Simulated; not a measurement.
# CdGaC4N4: what a guessed cell relaxes into, part 2 of 3

Where does this trial cell of CdGaC4N4 go when cell and atoms are let free?

DFT PBE, scalar-relativistic, plane waves, PAW.

### 4 Rough relaxation on the coarse mesh

The input, input.yaml:

```yaml
crystal:
  lattice:
    - [5.96229623, 0.0, 0.0]
    - [0.0, 5.96229623, 0.0]
    - [0.0, 0.0, 5.96229623]
  atoms:
    - { symbol: Cd, position: [0.5, 0.5, 0.5] }
    - { symbol: Ga, position: [0.0, 0.0, 0.0] }
    - { symbol: C, position: [0.1835964, 0.1835964, 0.1835964] }
    - { symbol: C, position: [0.1835964, 0.8164036, 0.8164036] }
    - { symbol: C, position: [0.8164036, 0.1835964, 0.8164036] }
    - { symbol: C, position: [0.8164036, 0.8164036, 0.1835964] }
    - { symbol: "N", position: [0.29689164, 0.29689164, 0.29689164] }
    - { symbol: "N", position: [0.29689164, 0.70310836, 0.70310836] }
    - { symbol: "N", position: [0.70310836, 0.29689164, 0.70310836] }
    - { symbol: "N", position: [0.70310836, 0.70310836, 0.29689164] }
basis:
  ecutwfc: 420
kpoints:
  mp_grid: { grid: [4, 4, 4] }
hamiltonian:
  xc: pbe
scf:
  occupations: { method: gaussian, width: 0.1 }
  lower_state_search: "off"
output:
  forces: true
  stress: true
  eigenvalues: true
relax:
  adjacent_minimum: "off"
  f_tol: 0.04
  max_steps: 70
  cell: { stress_tol: 0.4 }
```

The run is started by

```console
$ dft run input.yaml --threads 1 --pin off --max-ram 2560MiB --backend cpu --events-out ev --progress --plain --runs-dir out
```

Log:

```text
Warning: RAYON_NUM_THREADS=1 ignored (pool sized by the plan → 1); use --threads N
Engine: dft, x86_64-unknown-linux-gnu
Pseudopotentials: kind: paw
Pseudopotential: Cd, paw, valence charge 20, recommended cutoff 420 eV (normal), Cd.paw
Pseudopotential: Ga, paw, valence charge 13, recommended cutoff 420 eV (normal), Ga.paw
Pseudopotential: C, paw, valence charge 4, recommended cutoff 420 eV (normal), C.paw
Pseudopotential: N, paw, valence charge 5, recommended cutoff 420 eV (normal), N.paw
Functional definition: PBE
  parameter kappa = 0.804
  parameter beta = 0.06672455060314922
  exchange = pbe_x(kappa = kappa, mu = beta*pi^2/3)
  correlation = pbe_c(beta = beta)
Crystal: 10 atoms, lattice volume = 211.954 Å³
Basis set: ecut = 420 eV, 4139 PW (Γ), exchange–correlation on 80×80×80 points (8 copies of the dense FFT grid, shifted against one another)
Bands: 45, of which v1, the nominal top of the filled ones, is band 35 counted from 1 (34 counted from 0)
Symmetry: 24 space group operations
Space group: P-43m (ITA 215), of the structure as read, at distance tolerance 6.0e-5 Å
k-points: 10 of 64 (time reversal used)
Non-local potential: Cd, projectors of the file, l = 0: 3, l = 1: 2, l = 2: 2, l = 3: 1
Non-local potential: Ga, projectors of the file, l = 0: 2, l = 1: 2, l = 2: 3, l = 3: 1
Non-local potential: C, projectors of the file, l = 0: 2, l = 1: 2, l = 2: 1
Non-local potential: N, projectors of the file, l = 0: 2, l = 1: 2, l = 2: 1
PAW form: soft (Blöchl's): semilocal exchange-correlation on the pseudo side does not see the compensation charge
PAW one-centre angular grid: Cd, 590 points (default); XC on 64 Gauss nodes
PAW one-centre angular grid: Ga, 590 points (default); XC on 64 Gauss nodes
PAW one-centre angular grid: C, 110 points (default); XC on 64 Gauss nodes
PAW one-centre angular grid: N, 110 points (default); XC on 64 Gauss nodes
Initial density: superposition of atomic densities (neutral atoms: chi_scale 0, normalization atom), corrected by the library's trained network
Initial wavefunctions: pseudopotential atomic-orbital guess
Functional: x = pbe(κ = 0.804, μ = 0.2195149727645171), c = pbe(β = 0.06672455060314922)
SCF iter   1: F=—  HF=-14571.733605 eV  |F-HF|=—  |Δ(HF+E_count)|=         —  Δρ=3.83e-3  dr2=7.42e-2  ethr=1.77e-3  ⟨swp⟩=6.4  Hψ=2017  notcnv=0
preconditioner: auto → LDOS  [metal: Δε(μ)=0.056 eV  Ē_g=13.109 eV  σ=0.100 eV  W_gap=0.31  n_scr=32 (ndim 8)  ℏωp=19.9 eV  f_vac=0.334  D(μ)=10.91/eV (n_scr^D=92)  β→1.0]
SCF iter   2: F=—  HF=-14571.744431 eV  |F-HF|=—  |Δ(HF+E_count)|=   1.08e-2  Δρ=2.17e-3  dr2=2.89e-2  ethr=1.08e-4  ⟨swp⟩=2.0  Hψ=714  notcnv=0  defer=15
SCF iter   3: F=—  HF=-14571.742207 eV  |F-HF|=—  |Δ(HF+E_count)|=   2.22e-3  Δρ=1.69e-3  dr2=1.24e-2  ethr=4.19e-5  ⟨swp⟩=2.1  Hψ=703  notcnv=0  defer=15
SCF iter   4: F=—  HF=-14571.739660 eV  |F-HF|=—  |Δ(HF+E_count)|=   2.55e-3  Δρ=7.10e-4  dr2=1.99e-3  ethr=1.79e-5  ⟨swp⟩=2.2  Hψ=735  notcnv=0  defer=15
SCF iter   5: F=—  HF=-14571.739586 eV  |F-HF|=—  |Δ(HF+E_count)|=   7.40e-5  Δρ=4.96e-4  dr2=6.17e-4  ethr=2.88e-6  ⟨swp⟩=2.2  Hψ=716  notcnv=0  defer=15
SCF iter   6: F=—  HF=-14571.739443 eV  |F-HF|=—  |Δ(HF+E_count)|=   1.42e-4  Δρ=2.50e-4  dr2=1.48e-4  ethr=8.94e-7  ⟨swp⟩=2.0  Hψ=664  notcnv=0  defer=15
SCF iter   7: F=—  HF=-14571.739508 eV  |F-HF|=—  |Δ(HF+E_count)|=   6.43e-5  Δρ=1.70e-4  dr2=6.39e-5  ethr=2.15e-7  ⟨swp⟩=2.0  Hψ=681  notcnv=0  defer=15
SCF iter   8: F=—  HF=-14571.739235 eV  |F-HF|=—  |Δ(HF+E_count)|=   2.73e-4  Δρ=4.97e-5  dr2=7.18e-6  ethr=9.27e-8  ⟨swp⟩=2.0  Hψ=702  notcnv=0  defer=15
SCF iter   9: F=—  HF=-14571.739239 eV  |F-HF|=—  |Δ(HF+E_count)|=   4.44e-6  Δρ=1.60e-5  dr2=9.22e-7  ethr=1.04e-8  ⟨swp⟩=2.0  Hψ=649  notcnv=0  defer=15
SCF iter  10: F=—  HF=-14571.739240 eV  |F-HF|=—  |Δ(HF+E_count)|=   4.04e-7  Δρ=7.25e-6  dr2=1.19e-7  ethr=1.34e-9  ⟨swp⟩=2.0  Hψ=656  notcnv=0  defer=15
SCF iter  11: F=-14571.739240 eV  HF=-14571.739240 eV  |F-HF|=1.85e-9  |Δ(HF+E_count)|=   2.60e-8  Δρ=2.15e-6  dr2=1.53e-8  ethr=1.45e-10  ⟨swp⟩=10.1  Hψ=1815  notcnv=0
SCF 1 converged in 11 iterations: F = -14571.739240 eV  dr2 = 1.53e-8
relax step   1: F+E_penalty+E_count = -14571.73923959 eV  Δ(F+E_penalty+E_count) = +0.000e0 eV  max|allowed force component| = 6.158e-1 eV/Å  Δτ_max = 0.0000 Å  P = +4.911 GPa  Ω = 211.954 Å³  (11 SCF iters, dr2 threshold 1.00e-7 eV, accepted)
Crystal: 10 atoms, lattice volume = 225.247 Å³
Basis set: ecut = 420 eV, 4385 PW (Γ), exchange–correlation on 80×80×80 points (8 copies of the dense FFT grid, shifted against one another)
Initial density: handed on by an earlier stage of this run
Initial wavefunctions: those handed on with the density
iter 1 solved again at ethr=1.24e-4 eV; its pass at ethr=3.10e-3 eV (dr2=8.52e-2 eV) is discarded
SCF iter   1: F=—  HF=-14572.045329 eV  |F-HF|=—  |Δ(HF+E_count)|=         —  Δρ=6.13e-3  dr2=8.23e-2  ethr=1.24e-4  ⟨swp⟩=1.0  Hψ=2004  notcnv=0
preconditioner: auto → LDOS  [metal: Δε(μ)=0.060 eV  Ē_g=12.898 eV  σ=0.100 eV  W_gap=0.32  n_scr=32 (ndim 8)  ℏωp=19.3 eV  f_vac=0.372  D(μ)=11.24/eV (n_scr^D=92)  β→1.0]
SCF iter   2: F=—  HF=-14572.011784 eV  |F-HF|=—  |Δ(HF+E_count)|=   3.35e-2  Δρ=2.31e-3  dr2=7.88e-3  ethr=1.19e-4  ⟨swp⟩=2.0  Hψ=860  notcnv=0
SCF iter   3: F=—  HF=-14572.013103 eV  |F-HF|=—  |Δ(HF+E_count)|=   1.32e-3  Δρ=1.11e-3  dr2=2.96e-3  ethr=1.14e-5  ⟨swp⟩=2.0  Hψ=830  notcnv=0
SCF iter   4: F=—  HF=-14572.012920 eV  |F-HF|=—  |Δ(HF+E_count)|=   1.83e-4  Δρ=6.13e-4  dr2=9.56e-4  ethr=4.28e-6  ⟨swp⟩=2.0  Hψ=781  notcnv=0
SCF iter   5: F=—  HF=-14572.012564 eV  |F-HF|=—  |Δ(HF+E_count)|=   3.56e-4  Δρ=2.80e-4  dr2=2.50e-4  ethr=1.39e-6  ⟨swp⟩=2.0  Hψ=696  notcnv=0
SCF iter   6: F=—  HF=-14572.012603 eV  |F-HF|=—  |Δ(HF+E_count)|=   3.94e-5  Δρ=1.49e-4  dr2=7.00e-5  ethr=3.62e-7  ⟨swp⟩=2.0  Hψ=710  notcnv=0
SCF iter   7: F=—  HF=-14572.012608 eV  |F-HF|=—  |Δ(HF+E_count)|=   4.50e-6  Δρ=6.79e-5  dr2=1.78e-5  ethr=1.02e-7  ⟨swp⟩=2.1  Hψ=729  notcnv=0
SCF iter   8: F=-14572.012612 eV  HF=-14572.012611 eV  |F-HF|=6.56e-7  |Δ(HF+E_count)|=   3.41e-6  Δρ=1.56e-5  dr2=5.50e-7  ethr=1.45e-9  ⟨swp⟩=7.0  Hψ=2341  notcnv=0
SCF 2 converged in 8 iterations: F = -14572.012612 eV  dr2 = 5.50e-7
relax step   2: F+E_penalty+E_count = -14572.01261170 eV  Δ(F+E_penalty+E_count) = -2.734e-1 eV  max|allowed force component| = 2.596e-1 eV/Å  Δτ_max = 0.0223 Å  P = +1.483 GPa  Ω = 225.247 Å³  energy of the carried Pulay correction = -2.351e-2 eV  (8 SCF iters, dr2 threshold 1.00e-6 eV, accepted)
Crystal: 10 atoms, lattice volume = 230.949 Å³
Basis set: ecut = 420 eV, 4553 PW (Γ), exchange–correlation on 80×80×80 points (8 copies of the dense FFT grid, shifted against one another)
iter 1 solved again at ethr=4.05e-5 eV; its pass at ethr=3.10e-3 eV (dr2=2.80e-2 eV) is discarded
SCF iter   1: F=—  HF=-14572.051590 eV  |F-HF|=—  |Δ(HF+E_count)|=         —  Δρ=3.38e-3  dr2=3.03e-2  ethr=4.05e-5  ⟨swp⟩=1.1  Hψ=1990  notcnv=0
preconditioner: auto → LDOS  [metal: Δε(μ)=0.058 eV  Ē_g=12.879 eV  σ=0.100 eV  W_gap=0.31  n_scr=32 (ndim 8)  ℏωp=19.1 eV  f_vac=0.368  D(μ)=11.57/eV (n_scr^D=92)  β→1.0]
SCF iter   2: F=—  HF=-14572.042895 eV  |F-HF|=—  |Δ(HF+E_count)|=   8.70e-3  Δρ=1.14e-3  dr2=2.71e-3  ethr=4.05e-5  ⟨swp⟩=2.0  Hψ=842  notcnv=0
SCF iter   3: F=—  HF=-14572.043575 eV  |F-HF|=—  |Δ(HF+E_count)|=   6.80e-4  Δρ=6.94e-4  dr2=1.76e-3  ethr=3.92e-6  ⟨swp⟩=2.0  Hψ=789  notcnv=0
SCF iter   4: F=—  HF=-14572.043354 eV  |F-HF|=—  |Δ(HF+E_count)|=   2.21e-4  Δρ=3.84e-4  dr2=6.97e-4  ethr=2.55e-6  ⟨swp⟩=2.7  Hψ=864  notcnv=0
SCF iter   5: F=—  HF=-14572.043047 eV  |F-HF|=—  |Δ(HF+E_count)|=   3.07e-4  Δρ=1.81e-4  dr2=2.28e-4  ethr=1.01e-6  ⟨swp⟩=2.1  Hψ=637  notcnv=0
SCF iter   6: F=—  HF=-14572.043015 eV  |F-HF|=—  |Δ(HF+E_count)|=   3.24e-5  Δρ=9.64e-5  dr2=6.03e-5  ethr=3.31e-7  ⟨swp⟩=2.4  Hψ=698  notcnv=0
SCF iter   7: F=—  HF=-14572.043012 eV  |F-HF|=—  |Δ(HF+E_count)|=   2.44e-6  Δρ=7.01e-5  dr2=1.97e-5  ethr=8.74e-8  ⟨swp⟩=2.3  Hψ=751  notcnv=0
SCF iter   8: F=—  HF=-14572.043010 eV  |F-HF|=—  |Δ(HF+E_count)|=   2.30e-6  Δρ=3.02e-5  dr2=3.41e-6  ethr=2.85e-8  ⟨swp⟩=2.0  Hψ=687  notcnv=0
SCF iter   9: F=-14572.043011 eV  HF=-14572.043011 eV  |F-HF|=4.06e-8  |Δ(HF+E_count)|=   1.10e-6  Δρ=1.50e-5  dr2=7.71e-7  ethr=1.45e-9  ⟨swp⟩=7.3  Hψ=2071  notcnv=0
SCF 3 converged in 9 iterations: F = -14572.043011 eV  dr2 = 7.71e-7
relax step   3: F+E_penalty+E_count = -14572.04301097 eV  Δ(F+E_penalty+E_count) = -3.040e-2 eV  max|allowed force component| = 8.741e-3 eV/Å  Δτ_max = 0.0125 Å  P = +0.184 GPa  Ω = 230.949 Å³  energy of the carried Pulay correction = -3.317e-2 eV  (9 SCF iters, dr2 threshold 1.00e-6 eV, accepted)
[... 13 lines left out ...]
relax step   4: F+E_penalty+E_count = -14572.09221921 eV  Δ(F+E_penalty+E_count) = -4.921e-2 eV  max|allowed force component| = 1.081e-2 eV/Å  Δτ_max = 0.0000 Å  P = +0.477 GPa  Ω = 230.949 Å³  stress off target by 4.77e-1 GPa  SCF on the basis re-selected at this cell (its energy is not comparable with the rows above)  (8 SCF iters)
[... 12 lines left out ...]
relax step   5: F+E_penalty+E_count = -14572.09211370 eV  Δ(F+E_penalty+E_count) = +1.055e-4 eV  max|allowed force component| = 1.777e-3 eV/Å  Δτ_max = 0.0023 Å  P = +0.063 GPa  Ω = 232.991 Å³  energy of the carried Pulay correction = -3.571e-3 eV  (7 SCF iters, dr2 threshold 5.70e-7 eV, accepted)
iter 1 solved again at ethr=1.41e-7 eV; its pass at ethr=3.10e-3 eV (dr2=9.72e-5 eV) is discarded
SCF iter   1: F=—  HF=-14572.095223 eV  |F-HF|=—  |Δ(HF+E_count)|=         —  Δρ=9.32e-5  dr2=1.62e-6  ethr=1.41e-7  ⟨swp⟩=4.1  Hψ=3245  notcnv=0
preconditioner: auto → LDOS  [metal: Δε(μ)=0.057 eV  Ē_g=12.879 eV  σ=0.100 eV  W_gap=0.31  n_scr=32 (ndim 8)  ℏωp=19.0 eV  f_vac=0.365  D(μ)=11.67/eV (n_scr^D=92)  β→1.0]
SCF iter   2: F=—  HF=-14572.096643 eV  |F-HF|=—  |Δ(HF+E_count)|=   1.42e-3  Δρ=1.07e-5  dr2=3.15e-7  ethr=2.35e-9  ⟨swp⟩=2.0  Hψ=768  notcnv=0
SCF iter   3: F=—  HF=-14572.096643 eV  |F-HF|=—  |Δ(HF+E_count)|=   1.11e-7  Δρ=6.36e-6  dr2=1.36e-7  ethr=4.56e-10  ⟨swp⟩=2.0  Hψ=716  notcnv=0
SCF iter   4: F=—  HF=-14572.096643 eV  |F-HF|=—  |Δ(HF+E_count)|=   4.36e-9  Δρ=3.26e-6  dr2=6.07e-8  ethr=1.97e-10  ⟨swp⟩=2.0  Hψ=595  notcnv=0
SCF iter   5: F=—  HF=-14572.096642 eV  |F-HF|=—  |Δ(HF+E_count)|=   6.47e-7  Δρ=2.74e-6  dr2=2.96e-8  ethr=8.79e-11  ⟨swp⟩=2.1  Hψ=617  notcnv=0
SCF iter   6: F=-14572.096643 eV  HF=-14572.096643 eV  |F-HF|=4.57e-8  |Δ(HF+E_count)|=   6.32e-7  Δρ=8.32e-7  dr2=3.33e-9  ethr=9.28e-12  ⟨swp⟩=4.6  Hψ=1773  notcnv=0
SCF 6 converged in 6 iterations: F = -14572.096643 eV  dr2 = 3.33e-9
relax step   6: F+E_penalty+E_count = -14572.09664298 eV  Δ(F+E_penalty+E_count) = -4.529e-3 eV  max|allowed force component| = 1.554e-3 eV/Å  Δτ_max = 0.0000 Å  P = +0.072 GPa  Ω = 232.991 Å³  stress off target by 7.17e-2 GPa  SCF on the basis re-selected at this cell (its energy is not comparable with the rows above)  (6 SCF iters)
basis re-selected at this cell: Δ(F+E_penalty+E_count) = -4.529e-3 eV, ΔP = +0.009 GPa vs the last step (what re-selecting the basis moved, of the pressure what is left beyond the Pulay correction that the steps carried, after the strain that the cell walked since its last selection, with what the two solves' SCF thresholds leave and, on support functions, any second-order correction that the steps lacked; it is no measure of the basis error at this ecutwfc). This SCF's stress stands 7.17e-2 GPa from its target on what of the cell is left free (relax.cell.stress_tol is 4.00e-1 GPa) and its largest allowed force component is 1.55e-3 eV/Å (relax.f_tol is 4.00e-2 eV/Å): within both
SCF converged after 6 iterations
Free energy (F): -14572.096643 eV
Harris-Foulkes:  -14572.096643 eV  (|F-HF|=4.57e-8)
Internal energy: -14572.038300 eV  (E = F + TS)
E sigma→0 (E₀):  -14572.067471 eV
Entropy (-TS):   -0.058343 eV (-5.834 meV/atom)
Fermi energy:    3.759508 eV
--- Per-component energies (eV) ---
  E_band       = -1041.622765
  E_kinetic    = 1474.255366
  E_local      = -10286.107019  (includes V_loc(G=0)·N_el)
  E_nonlocal   = 764.591634
  E_hartree    = 4433.959836
  E_xc         = -661.499633
  E_vxc        = -799.732367  (∫ρ·V_xc dr)
  E_paw        = -6983.394123  (= ΣΔE_a)
  E_vpaw       = -1062.549675  (= ΣTr[D̂ρ^β])
  E_aug_tail   = 0.000317  (compensation charges beyond the density's cutoff)
  E_ewald      = -3313.844679
  E_smearing   = -0.058343  (= −TS)
  E_closure    = 0.000000  (closes the sum)
  Σ components = -14572.096643   (vs F -14572.096643, Δ=0.00e0)
--- Forces (eV/Å), atoms counted from 1 ---
  atom   1  Cd     0.00000000    -0.00000000     0.00000000
  atom   2  Ga     0.00000000     0.00000000    -0.00000000
  atom   3  C     -0.00155420    -0.00155420    -0.00155420
  atom   4  C     -0.00155420     0.00155420     0.00155420
  atom   5  C      0.00155420    -0.00155420     0.00155420
  atom   6  C      0.00155420     0.00155420    -0.00155420
  atom   7  N     -0.00014405    -0.00014405    -0.00014405
  atom   8  N     -0.00014405     0.00014405     0.00014405
  atom   9  N      0.00014405    -0.00014405     0.00014405
  atom  10  N      0.00014405     0.00014405    -0.00014405
  max |Σ_I F_I| component: 1.68e-17 eV/Å
--- Stress (GPa, compression-positive) ---
        0.071725      -0.000000      -0.000000
        0.000000       0.071725      -0.000000
        0.000000      -0.000000       0.071725
  P = ⅓ Tr σ = 0.0717 GPa (0.717 kbar)
--- Band table (eV; the first three rows and the last of 10) ---
  k-point 0: bands = ["-100.8000", "-61.8885", "-61.8885", "-61.8885", "-16.8636", "-16.7850", "-16.7850", "-16.7850", "-13.8641", "-13.8641", "-13.8641", "-13.6975", "-13.6975", "-8.7718", "-7.7933", "-7.7933", "-7.7933", "-6.8488", "-6.8488", "-6.1643", "-5.2721", "-5.2721", "-5.2721", "-3.1211", "-3.1211", "-3.1211", "-3.0911", "-3.0911", "-2.8060", "-2.8060", "-2.8060", "-2.7411", "-2.7411", "-2.7411", "3.6948", "3.6948", "3.6948", "4.3637", "4.5535", "4.5535", "5.9306", "5.9306", "5.9306", "6.5287", "7.5613"]
  k-point 1: bands = ["-100.8000", "-61.8885", "-61.8885", "-61.8885", "-16.8521", "-16.7965", "-16.7850", "-16.7850", "-13.8644", "-13.8641", "-13.8641", "-13.6975", "-13.6973", "-8.7893", "-7.7942", "-7.7942", "-7.6551", "-6.8479", "-6.8458", "-6.5566", "-5.2539", "-5.2539", "-4.8314", "-3.5358", "-3.3343", "-3.3343", "-3.0752", "-2.8803", "-2.8270", "-2.7928", "-2.7928", "-2.7337", "-2.5378", "-2.5378", "3.7452", "3.7452", "3.8020", "4.4625", "4.6147", "4.6849", "5.7012", "5.7012", "5.8340", "6.3402", "7.4739"]
  k-point 2: bands = ["-100.8000", "-61.8884", "-61.8884", "-61.8884", "-16.8257", "-16.8228", "-16.7849", "-16.7849", "-13.8646", "-13.8640", "-13.8640", "-13.6974", "-13.6972", "-8.8051", "-7.7949", "-7.7949", "-7.4268", "-6.9389", "-6.8470", "-6.8412", "-5.2348", "-5.2348", "-4.2916", "-3.9944", "-3.4669", "-3.4669", "-3.0561", "-2.8512", "-2.8391", "-2.7985", "-2.7985", "-2.7141", "-2.3959", "-2.3959", "3.8042", "3.8042", "4.0001", "4.2938", "4.6855", "5.2232", "5.4872", "5.4872", "5.7298", "5.8467", "7.5167"]
  k-point 9: bands = ["-100.8000", "-61.8885", "-61.8885", "-61.8885", "-16.8292", "-16.7957", "-16.7957", "-16.7957", "-13.8640", "-13.8640", "-13.8640", "-13.6971", "-13.6971", "-8.7911", "-7.7883", "-7.7883", "-7.7883", "-6.8370", "-6.8370", "-6.1076", "-5.3525", "-5.3525", "-5.3525", "-3.1213", "-3.1213", "-3.1213", "-3.0531", "-3.0531", "-3.0531", "-2.7316", "-2.7316", "-2.7059", "-2.7059", "-2.7059", "4.1046", "4.1046", "4.1046", "4.5916", "4.5916", "5.0212", "5.8295", "5.8295", "5.8295", "7.0963", "7.0963"]
--- Relaxed structure (4 steps of the walk, 4 accepted, 2 SCFs on fresh bases) ---
  F+E_penalty+E_count = -14572.09664298 eV   max|allowed force component| = 1.554e-3 eV/Å   (the final SCF, on the basis selected at the relaxed cell)
  cell:  # Å, volume = 232.9915 Å³
    - [6.1533743301120305, 1.3802497934775189e-33, 1.0656812358942704e-32]
    - [-5.456801509097168e-34, 6.1533743301120305, -7.832115107174757e-33]
    - [1.0656812358942704e-32, -7.318533788671495e-33, 6.1533743301120305]
  atoms:
    - { symbol: Cd, position: [0.5, 0.5, 0.5] }
    - { symbol: Ga, position: [9.092152843984936e-20, -4.000547251353366e-20, 3.273175023834588e-20] }
    - { symbol: C, position: [0.18488899125691854, 0.18488899125691854, 0.18488899125691857] }
    - { symbol: C, position: [0.18488899125691854, 0.8151110087430812, 0.8151110087430812] }
    - { symbol: C, position: [0.8151110087430812, 0.18488899125691854, 0.8151110087430812] }
    - { symbol: C, position: [0.8151110087430812, 0.8151110087430812, 0.18488899125691857] }
    - { symbol: N, position: [0.2948124277496898, 0.2948124277496898, 0.2948124277496898] }
    - { symbol: N, position: [0.2948124277496898, 0.70518757225031, 0.70518757225031] }
    - { symbol: N, position: [0.70518757225031, 0.2948124277496898, 0.70518757225031] }
    - { symbol: N, position: [0.70518757225031, 0.70518757225031, 0.2948124277496898] }
```

Wall time 1.9 min (1 thread of Intel Xeon at 2.50GHz (Skylake/Cascade Lake), shared host); peak memory 0.51 GiB.

The steps of the relaxation:

```csv
step,energy from step 1 (eV/cell),largest force component (eV/Å),pressure (GPa),volume (Å³)
1,0.0000,0.6158,4.91,211.95
2,-0.2734,0.2596,1.48,225.25
3,-0.3038,0.0087,0.18,230.95
4,-0.3530,0.0108,0.48,230.95
5,-0.3529,0.0018,0.06,232.99
6,-0.3574,0.0016,0.07,232.99
```

Step 1 is the start. Steps 4, 6 each repeat the geometry before them on a plane-wave basis chosen anew, so the energy can jump there without any move.

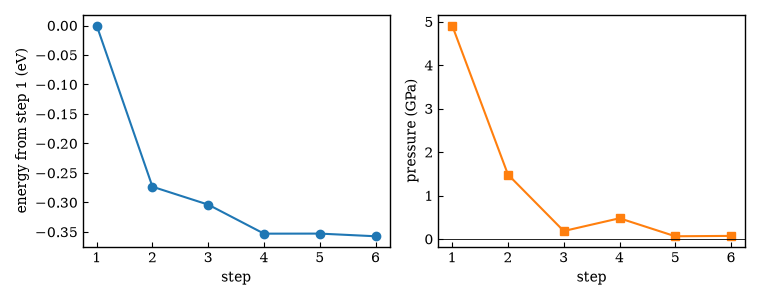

Energy and pressure along the relaxation.

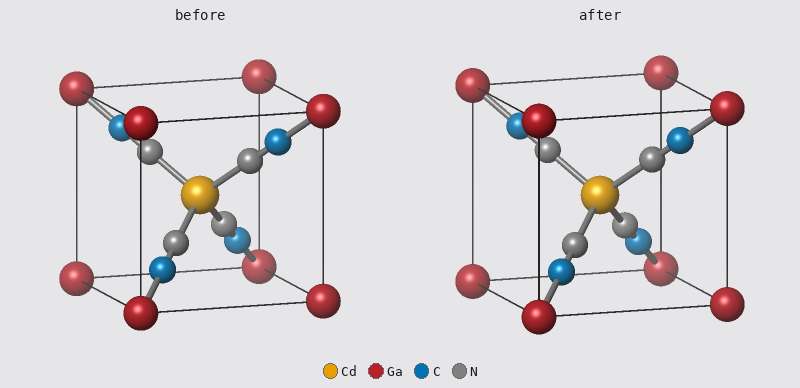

The structure before (left) and after (right) the relaxation, drawn at the same scale.

|  | before | after | change |
| --- | --- | --- | --- |
| a (Å) | 5.962 | 6.153 | +3.2 % |
| b (Å) | 5.962 | 6.153 | +3.2 % |
| c (Å) | 5.962 | 6.153 | +3.2 % |
| volume (Å³/atom) | 21.20 | 23.30 | +9.9 % |
| shortest distance (Å) | 1.170 | 1.172 | +0.1 % |
| space group (0.01 Å) | P-43m | P-43m | same |

Forces and stress were held to the start's 24 operations: a distortion of lower symmetry was not tested.

(Continued in part 3 of 3.)
